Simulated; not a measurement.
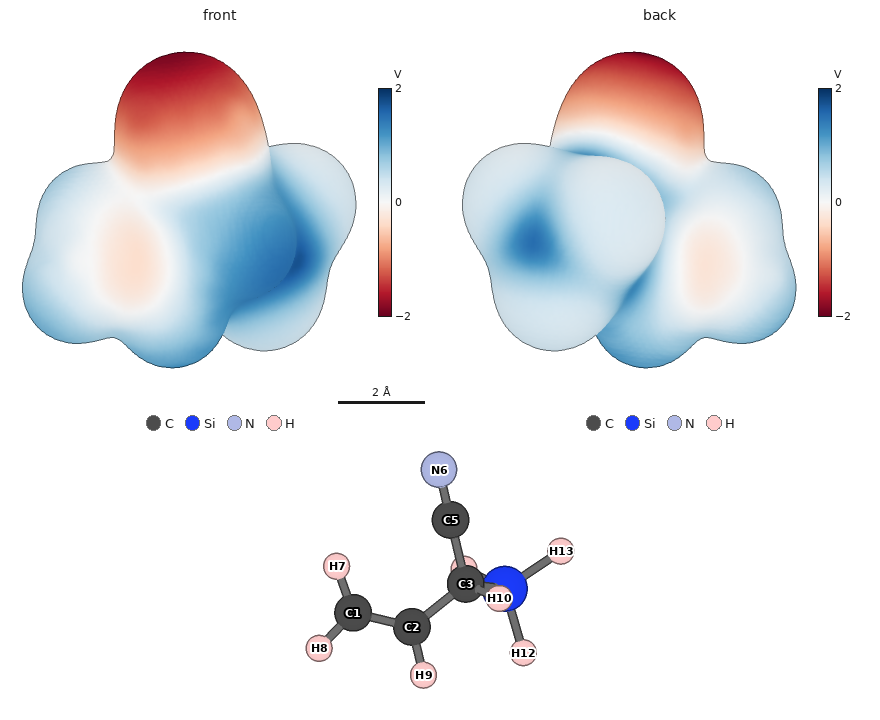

*C4H7NSi (SMILES C=CC([SiH3])C#N). The electrostatic potential painted on the density surface at 0.002 e/bohr³, seen from the front and from behind; red is negative and blue positive. The bare structure is drawn below in the same view.*

Not at a stationary point (largest force 1.0 eV/Å).

Method: SCF cam_b3lyp, Gaussian basis.

```yaml
atoms:
  - { symbol: C, position_ang: [1.8593, -1.0209, -0.3538] }
  - { symbol: C, position_ang: [0.8640, -0.2325, -0.7877] }
  - { symbol: C, position_ang: [-0.0548, 0.6604, 0.0361] }
  - { symbol: Si, position_ang: [-1.8694, 0.1371, -0.0317] }
  - { symbol: C, position_ang: [0.3639, 0.7982, 1.4448] }
  - { symbol: N, position_ang: [0.6961, 0.9206, 2.5511] }
  - { symbol: H, position_ang: [2.1225, -1.1209, 0.6959] }
  - { symbol: H, position_ang: [2.4510, -1.6008, -1.0578] }
  - { symbol: H, position_ang: [0.6957, -0.1998, -1.8660] }
  - { symbol: H, position_ang: [-0.0026, 1.6585, -0.4186] }
  - { symbol: H, position_ang: [-2.0774, -1.2026, 0.5786] }
  - { symbol: H, position_ang: [-2.3163, 0.0714, -1.4497] }
  - { symbol: H, position_ang: [-2.7320, 1.1314, 0.6587] }
```

> Where is the surface potential most negative and most positive?

The most negative region (about −1.9 V) lies over N6, the most positive (about +1.6 V) over Si4. N6 is a likely acceptor of a hydrogen bond.

Timing: the run behind this (13 atoms in its input) needed 7.3 s of wall time on one thread of Arm Neoverse V1. The host was shared, and the program was a development build.
